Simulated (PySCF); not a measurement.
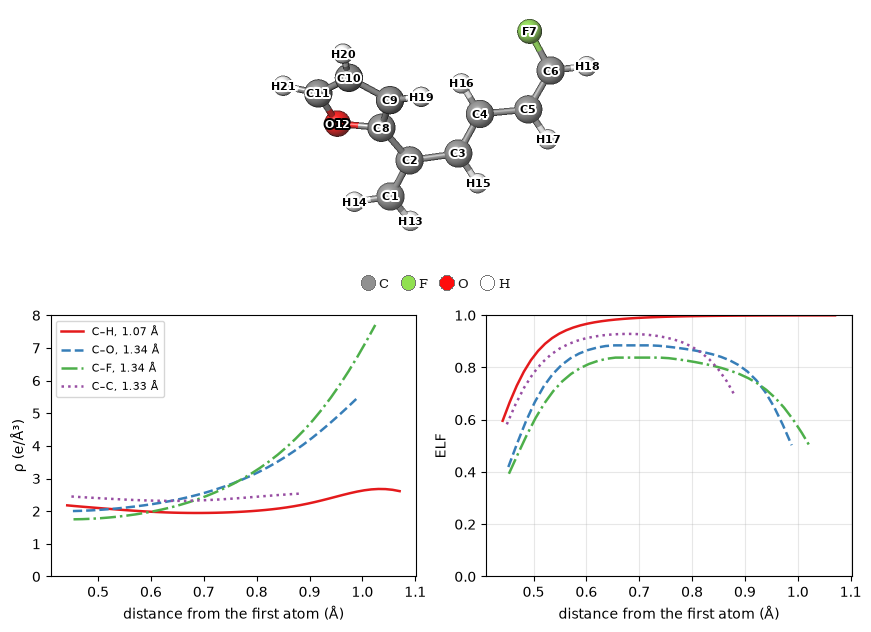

C10H9FO (SMILES C=C(/C=C/C=C\F)c1ccco1). Electron density and electron localisation function along straight lines between neighbouring atoms. The curves leave out the atomic cores. The structure is drawn too.

Geometry: GFN2-xTB.

The calculation used PBE0/pcSseg-1, SCF density, gas phase, non-relativistic (PySCF 2.14.0).

```xyz
21

C    -0.5297   -2.5397    1.1031
C    -0.2631   -1.2884    0.6972
C     1.1092   -0.8608    0.4868
C     1.5056    0.1668   -0.2779
C     2.8892    0.5085   -0.4741
C     3.3142    1.5154   -1.2349
F     2.4686    2.3207   -1.8992
C    -1.3569   -0.3535    0.4587
C    -1.4370    1.0123    0.5616
C    -2.7769    1.3563    0.2744
C    -3.4164    0.1826    0.0192
O    -2.5730   -0.8526    0.1344
H     0.2571   -3.2526    1.2795
H    -1.5399   -2.8802    1.2449
H     1.8589   -1.4850    0.9572
H     0.7829    0.7766   -0.7995
H     3.6358   -0.0890    0.0270
H     4.3444    1.7932   -1.3979
H    -0.6516    1.6857    0.8366
H    -3.1993    2.3399    0.2601
H    -4.4309   -0.0392   -0.2474
```

Compare the contacts.

Answer. C–H (1.07 Å): ρ at the midpoint is about 2.1 e/Å³; the ELF climbs to about 1 towards the hydrogen, as it does in any bond to H: a covalent bond by its length.
C–O (1.34 Å): the density is about 2.4 e/Å³ at the midpoint; the ELF peaks at about 0.90 between the atoms; a polar covalent bond.
C–F (1.34 Å): ρ at the midpoint is about 2.3 e/Å³; the ELF peaks at about 0.85 between the atoms, as expected for a polar covalent bond.
C–C (1.33 Å): ρ at the midpoint is about 2.3 e/Å³; the ELF peaks at about 0.95 between the atoms: a multiple bond.

The PBE0/pcSseg-1 NMR shielding run behind this (21 atoms in its input) took 72 s of wall time on one thread of Arm Neoverse V2, with a peak memory of 1.1 GiB. The host was shared with other jobs.
